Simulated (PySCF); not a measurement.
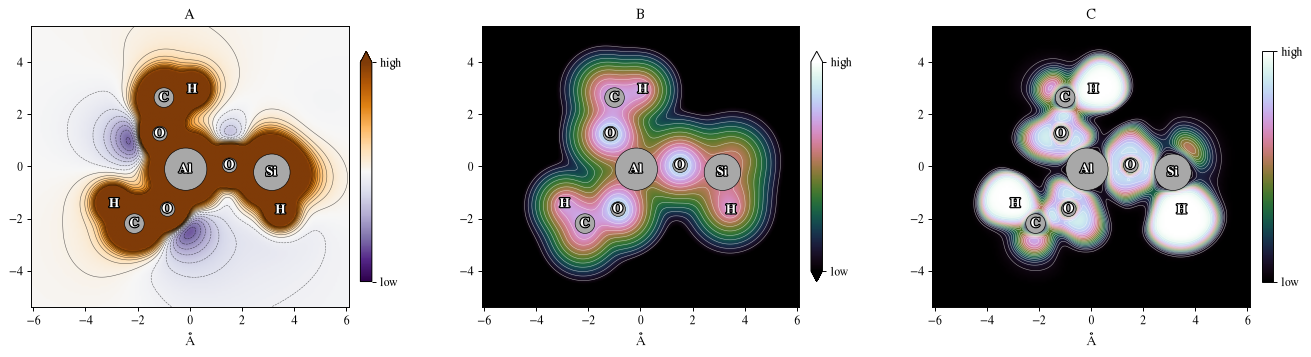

C2H9AlO3Si ((OMe)2Al-O-SiH3): 3 fields on the plane of atoms O4, Al1 and O6, with unlabelled colour scales. Grey discs cover the atomic cores.

Geometry: PBE0-D3(BJ)/def2-SVP.

These are results of PBE0/pcSseg-1 Al:pcSseg-2, SCF density, gas phase, non-relativistic in PySCF, not measurements.

Input

```
{"job": {"kind": "nmr", "xc": "PBE0", "basis": {"default": "pcSseg-1", "Al": "pcSseg-2"}}, "charge": 0, "multiplicity": 1}
Al    -0.056873     0.151699     0.163188
O     -0.975996    -1.153666     0.705239
C     -1.180307    -2.480659     0.352059
O     -0.168096     1.630619     0.955790
C     -0.888059     2.189254     2.003858
O      0.976264    -0.009602    -1.161236
Si     2.061491     0.235661    -2.371995
H     -2.236967    -2.654674     0.079859
H     -0.559103    -2.800134    -0.505513
H     -0.946727    -3.149704     1.199468
H     -1.555136     1.463191     2.503868
H     -1.513325     3.025919     1.644237
H     -0.204282     2.597621     2.768963
H      1.375659     0.164809    -3.698505
H      2.716290     1.573724    -2.245149
H      3.120835    -0.817987    -2.327690
```

Run with:

```sh
OMP_NUM_THREADS=1 python probes_run.py task.json out
```

Question: Match the panels to the quantities (electron density, electron localisation function and electrostatic potential).

Answer: Panel A: electrostatic potential (strongly positive close to the atoms, with negative regions outside electron-rich atoms). Panel B: electron density. Panel C: electron localisation function. From the grid: C–O (1.39 Å): the density is about 2.1 e/Å³ at the midpoint, with its minimum of 1.8 e/Å³ about 0.5 Å from C; the ELF peaks at about 0.90 between the atoms, as expected for a shared but strongly polarised pair. Si–O (1.64 Å): ρ is about 1.1 e/Å³ halfway; the ELF peaks at about 0.85 between the atoms (a polar covalent bond).

The PBE0/pcSseg-1 Al:pcSseg-2 NMR shielding run behind this (16 atoms in its input) needed 32 s of wall time on one thread of AMD EPYC 7R43, with a peak memory of 1 GiB. The host was shared, so the time is rough.
